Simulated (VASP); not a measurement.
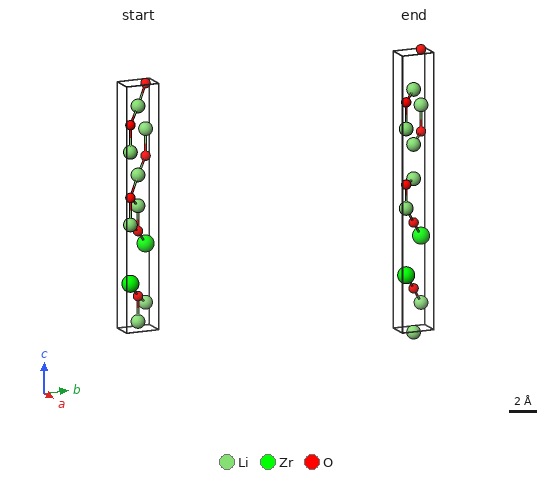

The structure of a crystal of Li$_{4}$ZrO$_{3}$ (a generated structure, set up in P-3m1) before (left) and after (right) a relaxation, at one scale.

Style: ball-and-stick. Shown: the cell of the calculation (origin shifted), slightly off an axis.

The run lets cell and atoms move.

Method: Kohn-Sham DFT of a periodic cell, PBE, VASP PAW PBE potentials, recommended (VASP 6.6.1).

Input file:
```
SYSTEM = Li4ZrO3
ALGO = Fast
EDIFF = 1E-4
EDIFFG = -0.08
ENCUT = 520
GGA = PE
IBRION = 2
ISIF = 3
ISMEAR = 0
LASPH = .TRUE.
LCHARG = .FALSE.
LREAL = Auto
LWAVE = .FALSE.
NELM = 60
NSW = 24
PREC = Normal
SIGMA = 0.15
```

Launched with:
```bash
cat potpaw_PBE.64/Li_sv/POTCAR potpaw_PBE.64/Zr_sv/POTCAR potpaw_PBE.64/O/POTCAR > POTCAR
mpirun -np 4 vasp_std > vasp.out
```

### Summarise the run.

The relaxation stopped without meeting its thresholds, so the last structure isn't shown to be converged. After 23 geometry steps the energy has fallen by 202 meV per atom. The largest force component goes from 3.2 to 0.32 eV/Å. Pressure: 0.87 GPa at the start and 1.24 GPa at the end. The largest moves relative to the cell, 0.88 Å, are those of Li atoms. By element the largest moves are Li 0.88 Å, O 0.28 Å, Zr 0.19 Å. The drawn cell changes as follows: a = b 3.250 → 3.187 Å (−1.9 %), c 18.600 → 20.922 Å (+12.5 %); the volume changes by +8.2 %. Some distances before and after: Li–O 1.916 → 3.308 Å, Li–O 2.406 → 3.367 Å, Li–Li 2.242 → 2.735 Å, Li–Zr 2.629 → 3.101 Å. Bonds break: Li–O (1.92 → 3.31 Å). Among the angles between lasting bonds that change: Li–O–Li 66.4° → 97.2°, O–Li–O 108.8° → 90.5°, Li–O–Li 108.8° → 90.5°. The space group stays P-3m1 (No. 164).

Cost: the PBE cell relaxation behind this (16 atoms in its input) lasted 5.6 min of wall time on 4 MPI ranks of Intel Xeon Platinum 8259CL (Skylake/Cascade Lake). The host was shared, so the time is rough.
